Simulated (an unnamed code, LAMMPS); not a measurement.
# How settings change the result for glassy 29TiO2-71Al2O3 (mol %) (137 atoms), part 4 of 4

Aim: see how far forces, energy, pressure and gap of glassy 29TiO2-71Al2O3 (mol %) (137 atoms) move when the settings change, and what each change costs. A setting counts as converged where the r.m.s. difference of forces stays under 1 % of the r.m.s. force.

unnamed code; Kohn-Sham DFT, PBE, PAW (set soft_2), plane waves.

The cell: 9 Ti, 44 Al and 84 O. The quench rate of 1000 K/ps is orders of magnitude faster than experiment. The network of bonds at the start is that of the classical potential that made the cell. Only the Γ point is sampled in the main run, in a cell whose shortest periodic width is 11 Å.

So far, gap on the k-mesh (eV): step 13 (the reference in detail) 1.75.

### 14. Structure statistics

These statistics describe the geometry on which the runs were made.

Density 3.32 g/cm³, 10.81 Å³ an atom.

Pair distribution functions g(r), in bins of 0.2 Å:

```tsv
r (Å)	total	O-O	O-Al	O-Ti	Al-Al	Al-Ti	Ti-Ti
1.60	0.56	0.00	1.38	0.28	0.00	0.00	0.00
1.80	3.01	0.00	6.59	5.10	0.00	0.00	0.00
2.00	0.83	0.00	1.25	4.20	0.00	0.00	0.00
2.20	0.15	0.00	0.26	0.51	0.00	0.00	0.00
2.40	0.30	0.61	0.17	0.00	0.00	0.00	0.00
2.60	0.97	2.23	0.14	0.12	0.63	0.00	0.00
2.80	1.55	3.21	0.37	0.09	1.23	1.67	0.00
3.00	1.36	1.92	0.63	0.43	2.88	1.48	0.00
3.20	1.07	0.94	0.84	0.08	2.46	3.04	0.00
3.40	0.92	0.59	0.96	0.67	1.43	2.85	0.00
3.60	0.84	0.50	1.06	1.42	0.60	1.39	1.10
3.80	1.01	0.58	1.45	1.33	0.93	0.42	0.00
4.00	1.01	0.64	1.46	1.52	0.46	0.46	0.90
4.20	0.95	0.57	1.32	1.54	0.62	0.41	1.65
4.40	1.05	0.71	1.39	1.33	0.85	0.91	0.00
4.60	1.04	1.07	1.01	1.36	0.78	0.91	1.41
4.80	0.99	1.29	0.75	1.16	0.76	0.96	1.27
5.00	0.97	1.48	0.63	0.41	0.95	0.78	0.56
5.20	1.04	1.43	0.74	0.43	1.01	1.54	2.19
5.40	0.99	1.21	0.83	0.61	1.08	1.02	1.50
5.60	0.97	1.09	0.80	0.94	1.17	1.32	0.00
```

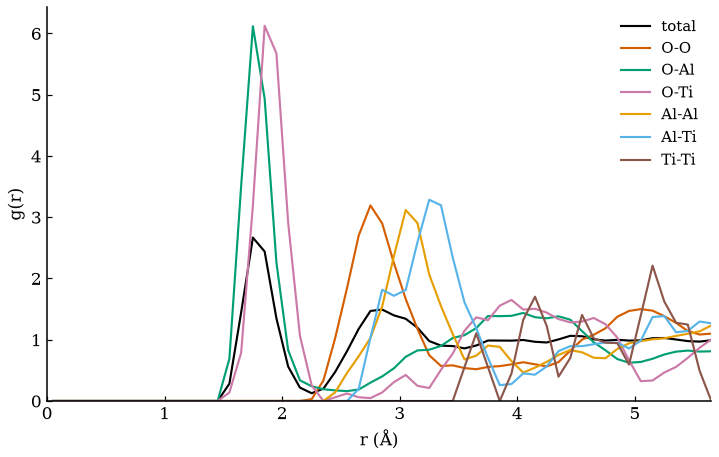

Pair distribution functions, lightly smoothed.

Bonds by pair of elements; cutoffs follow the first minimum of g(r), held within bounds set by covalent radii, and pairs that aren't listed don't count as bonded:

```tsv
pair A-B	cutoff (Å)	bonds	mean length (Å)	spread (Å)	shortest (Å)	B about A	A about B
O-Al	2.38	196	1.82	0.132	1.62	2.33	4.46
O-Ti	2.64	48	1.93	0.132	1.70	0.571	5.33
```

How many atoms have how many bonded neighbours:

```tsv
element	mean	2	3	4	5	6
Al	4.46	0	0	24	20	0
O	2.90	13	66	5	0	0
Ti	5.33	0	0	1	4	4
```

Bond angles (no mean is given where the spread exceeds 20°):

```tsv
angle	count	mean (°)	spread (°)
O-Al-O	344	-	-
Al-O-Al	153	117	18.7
O-Ti-O	106	-	-
Al-O-Ti	87	120	19.9
Ti-O-Ti	1	139	0
```

Oxygen atoms by the number of network formers (Si, P, Ge, B, Al, As, Ga) bound to them:

```tsv
network formers bound to O	O atoms	per cent
0	0	0
1	10	11.9
2	39	46.4
3	32	38.1
4	3	3.6
```

Network units: each former by its oxygen neighbours and how many of them bridge to another former:

```tsv
former	O neighbours	bridging O	atoms
Al	4	2	1
Al	4	3	6
Al	4	4	17
Al	5	4	2
Al	5	5	18
```

Bond length by coordination (bonds to H left out):

```tsv
element	coordination	atoms	mean bond length (Å)
Al	4	24	1.76
Al	5	20	1.88
O	2	13	1.74
O	3	66	1.84
O	4	5	1.96
Ti	4	1	1.77
Ti	5	4	1.90
Ti	6	4	1.98
```

Rings of the network by King's shortest-path rule, up to 12 atoms, one path for each pair of neighbours; H, halogens, alkali and alkaline-earth atoms are left out, and the last column divides by all other atoms, bonded or not:

```tsv
ring size (atoms)	rings	per network atom
4	31	0.226
6	76	0.555
8	130	0.949
10	34	0.248
12	8	0.058
```

First main peaks of g(r), for some of the pairs, lie near 2.7 Å (O-O), 1.8 Å (O-Al), 1.9 Å (O-Ti) and 3.1 Å (Al-Al). With the cutoffs above, 55 % of Al atoms have 4, 79 % of O atoms have 3 and 44 % of Ti atoms have 5 and as many 6 bonded neighbours. Counting bonds to Al alone, not to Ti, 46 % of the oxygens join two of these atoms and 12 % one; 38 % join three; 4 % join four. The commonest Al unit has 5 oxygens, 5 of them shared with other formers (18 of 44 atoms). Rings of 8 atoms are the most common (47 % of those counted); sizes run from 4 to 12, where the search stops.

The surroundings of O84, which has 2 bonded neighbours where the commonest count for O is 3, nearest first, numbered as they follow in the input and with coordinates relative to it.

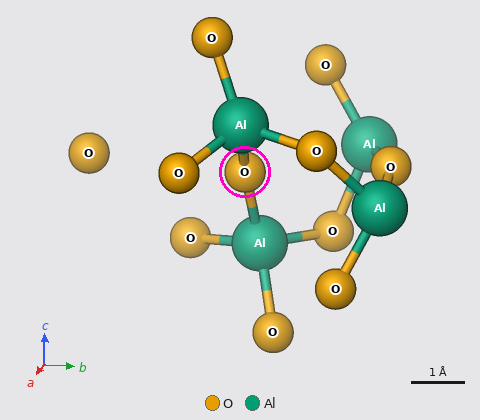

The atoms of the table, within 3.2 Å (arrows a, b, c point along x, y, z); some may hide others; the central atom is ringed.

```tsv
atom	x	y	z	distance (Å)	bonds	intrinsic-atomic-orbital charge (e)	Fx	Fy	Fz (eV/Å)
O84	0.00	0.00	0.00	0.00	2	-0.94	-1.08	0.05	-0.79
Al32	1.14	0.10	1.24	1.68	4	1.37	-0.49	0.25	-0.82
Al36	-0.67	0.19	-1.56	1.71	4	1.33	0.72	-0.86	1.02
O108	2.45	-0.82	0.58	2.65	3	-0.94	0.76	0.30	1.97
O99	1.83	1.70	1.04	2.70	3	-0.92	0.76	0.18	0.49
O91	-1.58	-1.31	-1.82	2.74	3	-0.86	-1.17	0.48	0.43
O132	-0.56	2.69	0.17	2.76	3	-0.92	-0.88	0.30	0.75
O106	-1.95	1.36	-1.59	2.86	3	-0.92	-0.55	0.64	0.32
Al13	-2.12	1.98	0.12	2.90	4	1.33	-0.01	1.14	-2.12
O78	0.90	-0.54	2.85	3.03	2	-0.70	1.35	2.73	-1.03
Al18	1.16	2.82	-0.17	3.05	5	1.33	0.06	-0.04	-0.38
O75	-2.44	1.04	1.52	3.06	3	-0.92	0.24	0.09	1.54
O98	1.55	2.09	-1.71	3.11	3	-0.89	1.46	-0.65	0.01
O95	0.05	0.63	-3.09	3.15	3	-0.94	-0.43	-0.69	0.39
O77	-0.65	-3.13	-0.05	3.20	2	-0.81	-0.45	0.42	-1.95
```

The column of bonds counts only the pairs O-Al within 2.38 Å, O-Ti within 2.64 Å; other neighbours, such as metal atoms beside each other in a compound, aren't counted, and periodic images can show an atom twice.

### 15. Summary of results

- free energy per atom: -685.9955 eV/atom
- pressure: 11.18 GPa
- r.m.s. force component: 1.031 eV/Å
- gap (highest filled to lowest empty level): 1.751 eV
- wall time of the 8 DFT runs: 8.2 min

**Reading.** Tightening the reference moves its forces by 0.091 % with a cutoff of 600 eV and 0.40 % with the k-mesh 2×2×2, within the tolerance. Of the other numerical variants, scf.mixing.preconditioner = "local_kerker" (0.0018 %) stays within 1 % of the reference. Among the changes of functional, dispersion, potentials or spin set against this reference that can be judged, r2SCAN+rVV10 (500 eV) moves the forces most, by 74 meV/Å r.m.s. (7.2 %). Left aside here: spin polarised (0.021 meV/Å).

The highest filled and lowest empty levels differ by 1.75 eV (at Γ alone); a semilocal functional tends to put such gaps too low. In a disordered cell it changes from sample to sample, and tail or defect levels can set it. With the cutoffs above, 55 % of Al atoms have 4, 79 % of O atoms have 3 and 44 % of Ti atoms have 5 and as many 6 bonded neighbours.

**Limits.** The force components of 1.0 eV/Å r.m.s. hold both thermal displacement and the mismatch between the potential that made the cell and DFT. The classical run held zero pressure, yet DFT finds 11 GPa in this frame, which points to a density or bond lengths far off those of this functional.

Wall times in the study that this comes from, which may hold more runs than are used here (Ti9Al44O84, 137 atoms), on shared hosts:

| program | run | level | k-mesh | cutoff | hardware | runs | wall time |
| --- | --- | --- | --- | --- | --- | --- | --- |
| unnamed code | SCF and DOS | PBE | 1×1×1 | 420 eV | 8 threads of Intel Xeon Platinum 8488C (Sapphire Rapids) | 2 | 14 to 16 s each |
| unnamed code | SCF and DOS | PBE, spin-polarised | 1×1×1 | 420 eV | 8 threads of Intel Xeon Platinum 8488C (Sapphire Rapids) | 1 | 84 s |
| unnamed code | SCF and DOS | PBE | 1×1×1 | 1380 eV | 8 threads of Intel Xeon Platinum 8488C (Sapphire Rapids) | 1 | 89 s |
| unnamed code | SCF and DOS | PBE | 2×2×2 | 420 eV | 8 threads of Intel Xeon Platinum 8488C (Sapphire Rapids) | 1 | 2.5 min |
| unnamed code | SCF and DOS | PBE | 1×1×1 | 600 eV | 8 threads of Intel Xeon Platinum 8488C (Sapphire Rapids) | 1 | 25 s |
| unnamed code | SCF and DOS | BLYP | 1×1×1 | 420 eV | 8 threads of Intel Xeon Platinum 8488C (Sapphire Rapids) | 1 | 17 s |
| unnamed code | SCF and DOS | r2SCAN+rVV10 | 1×1×1 | 500 eV | 8 threads of Intel Xeon Platinum 8488C (Sapphire Rapids) | 1 | 97 s |

[Logs are printed without paths, hosts, clocks, repeated set-up lines and the standing remarks that a program may print on its own settings, such as how far it seeks lower states.]

[Hosts, paths, dates, database ids (printed as entryN), source tags and the programs' standing remarks are cut or masked in the printed files.]
